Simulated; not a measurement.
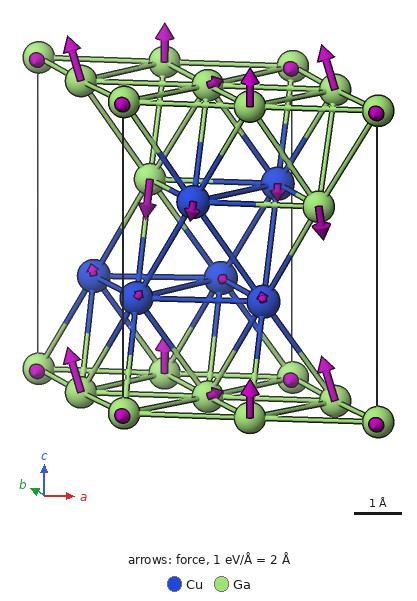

Starting geometry of solid GaCu (a generated structure, set up in P1) (coarse preliminary run) with the computed forces as purple arrows. Style: ball-and-stick. Shown: the cell of the calculation, slightly off an axis.

Case: elements placed on the fcc lattice with like neighbours.

The calculation used DFT PBE, scalar-relativistic, plane waves, PAW. Settings: plane-wave cutoff 420 eV; k-point mesh 3 × 3 × 2; occupations gaussian; smearing width 0.1 eV; mesh shifted by (0, 0, 0.5); no spin polarisation; cell and atoms relaxed; force threshold 0.04 eV/Å; at most 50 steps.

Question: What follows when this structure is relaxed?

Answer: It isn't relaxed: the largest force vector, on a Ga atom, is 0.52 eV/Å. The final displacements follow the starting forces only in part (cosine between the two patterns 0.74). After 12 accepted moves (16 points after the start) the energy has fallen by 71.8 meV per atom. Largest force component: 0.44 eV/Å at the start, 0.0036 eV/Å at the end. The pressure goes from −5.67 to 0.01 GPa. The line search rejected the trial steps at points 7, 8, 10 of the run. The SCF was repeated once at an unchanged geometry on a basis and grid sized afresh for the cell, which shifted the energy by 0.6 meV per atom at most. A Ga atom moves most relative to the cell: 0.15 Å roughly along [1 0 3]. By element the largest moves are Ga 0.15 Å, Cu 0.10 Å. The drawn cell changes as follows: a 5.597 → 5.633 Å (+0.6 %), b 5.597 → 5.751 Å (+2.7 %), c 6.855 → 6.250 Å (−8.8 %), α 90.0° → 90.3°, β 90.0° → 88.1°, γ 120.0° → 121.0°; the volume changes by −6.8 %. Near-neighbour distances that change, for instance: Cu–Cu 2.827 → 2.559 Å, Cu–Ga 2.820 → 2.556 Å, Cu–Ga 2.823 → 2.575 Å, Cu–Ga 2.785 → 2.537 Å. The space group stays P1 (No. 1).

Limits of the set-up: the k-point mesh is coarse for a cell with partly filled bands.

The PBE cell relaxation behind this (12 atoms in its input) took 82 s of wall time on 4 threads of Intel Xeon 6975P-C (Granite Rapids), with a peak memory of 0.83 GiB. Launch command: `dft run input.yaml --threads 4 --pin off --max-ram 9216MiB --backend cpu --events-out ev --progress --plain --runs-dir out`. The host was shared, and the program was a development build.
